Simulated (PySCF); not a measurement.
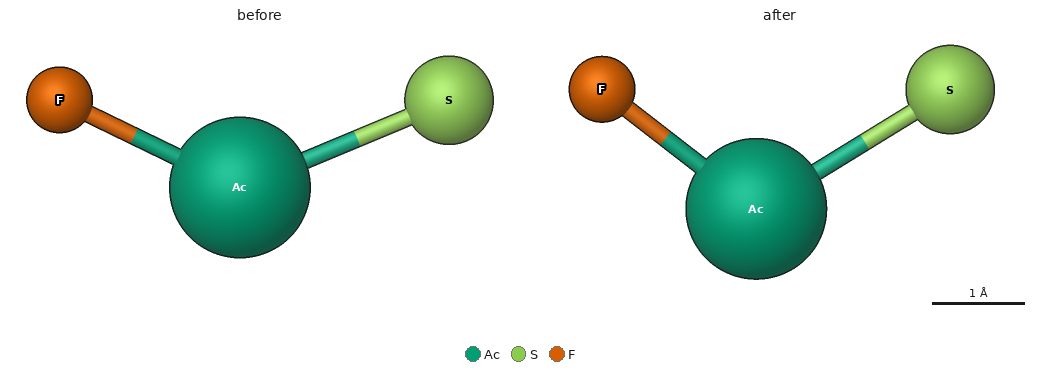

The structure of AcSF before (left) and after (right) a relaxation, at one scale.

The picture is a ball-and-stick view, seen face on.

These are results of RKS PBE0, Ac Stuttgart RSC 1997 with ECP60, S def2-SVP, F def2-SVP; non-relativistic Hamiltonian with scalar-relativistic core potentials; density fitting (PySCF), not measurements. Settings: symmetry kept (Cs).

Question: What changed between the two?

Answer: After 6 geometry steps the energy has fallen by 15.2 kJ/mol. The largest force component goes from 0.93 to 0.0029 eV/Å. The atom that moves furthest after the best rigid fit is the F atom (0.27 Å). By element the largest moves are F 0.27 Å, S 0.24 Å, Ac 0.24 Å. Near-neighbour distances that change, for instance: Ac–F 2.227 → 2.166 Å, Ac–S 2.498 → 2.506 Å. Bond angles that change, for instance: S–Ac–F 131.8° → 111.1°.

Time and hardware: the PySCF run behind this (3 atoms in its input) took 35 s of wall time on 2 threads of Intel Xeon Platinum 8488C (Sapphire Rapids). The host was shared with other jobs, which can slow a run.
